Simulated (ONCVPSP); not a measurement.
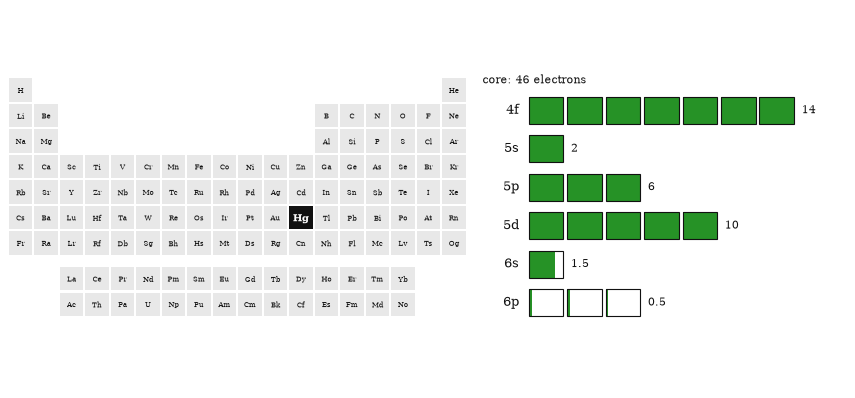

Figure 1. Left, the place of mercury in the periodic table; right, the valence shells of the reference configuration: a box for each of the 2l + 1 orbitals, shaded by the share of the shell that is filled, with the electron count at the right. The shells are those of the unaltered input.

Pseudopotential generation, with input and output: Hg

Mercury (Hg, Z = 80), core [Kr] 4d10, reference valence 4f14 5s2 5p6 5d10 6s1.5 6p0.5, valence charge 34. (This line and the method describe the unaltered input from which the odd one was made.) Level asked for: ONCV potential, LDA (Perdew-Zunger), scalar-relativistic, made with ONCVPSP 4.0.1.

### What the run reported

| quantity | value |
| --- | --- |
| outcome | refused by the program |
| hardware | 1 CPU thread, shared host |

### What went wrong

The input is odd on purpose: lmax lowered by one with the lists unchanged. The generator stopped with the message “Read ERROR, input data file line 30”.

### Input file
```
# ATOM AND REFERENCE CONFIGURATION
# atsym  z   nc   nv     iexc    psfile
  Hg 80.00    9    6        3      upf
#
#   n    l    f
    1    0    2.00
    2    0    2.00
    2    1    6.00
    3    0    2.00
    3    1    6.00
    3    2   10.00
    4    0    2.00
    4    1    6.00
    4    2   10.00
    4    3   14.00
    5    0    2.00
    5    1    6.00
    5    2   10.00
    6    0    1.50
    6    1    0.50
#
# PSEUDOPOTENTIAL AND OPTIMIZATION
# lmax
    2
#
#   l,   rc,      ep,       ncon, nbas, qcut
    0    1.55    0.00    4    9    9.40
    1    1.45    0.00    4    8   11.80
    2    1.85    0.00    3    8    7.30
    3    0.45    0.00    3    6   28.50
#
# LOCAL POTENTIAL
# lloc, lpopt,  rc(5),   dvloc0
    4    1    0.45   -1.00
#
# VANDERBILT-KLEINMAN-BYLANDER PROJECTORs
# l, nproj, debl
    0    2    3.40
    1    3    1.40
    2    2    1.70
    3    2    2.00
#
# MODEL CORE CHARGE
# icmod, fcfact, rcfact
    3    2.25    1.15
#
# LOG DERIVATIVE ANALYSIS
# epsh1, epsh2, depsh
   -6.00    5.00    0.04
#
# OUTPUT GRID
# rlmax, drl
    6.00    0.01
#
# TEST CONFIGURATIONS
# ncnf
    4
# nvcnf
#   n    l    f
    6
    4    3   14.00
    5    0    2.00
    5    1    6.00
    5    2   10.00
    6    0    2.00
    6    1    0.00
#
    6
    4    3   14.00
    5    0    2.00
    5    1    6.00
    5    2   10.00
    6    0    1.00
    6    1    0.00
#
    6
    4    3   14.00
    5    0    2.00
    5    1    6.00
    5    2   10.00
    6    0    0.00
    6    1    0.00
#
    6
    4    3   14.00
    5    0    2.00
    5    1    5.00
    5    2   10.00
    6    0    2.00
    6    1    0.00
#
```

Command:
```bash
oncvpsp.x < Hg.dat > Hg.out
```

### Output (extracts)
```
ONCVPSP  (Optimized Norm-Conservinng Vanderbilt PSeudopotential)
scalar-relativistic version 4.0.1

ONCVPSP  (Optimized Norm-Conservinng Vanderbilt PSeudopotential)
scalar-relativistic version 4.0.1 03/01/2019

While it is not required under the terms of the GNU GPL, it is
suggested that you cite D. R. Hamann, Phys. Rev. B 88, 085117 (2013)
in any publication utilizing these pseudopotentials.

Read ERROR, input data file line  30
Program will stop
```

Run time: the ONCVPSP run behind this lasted 0.01 s of wall time on one thread (processor not recorded).
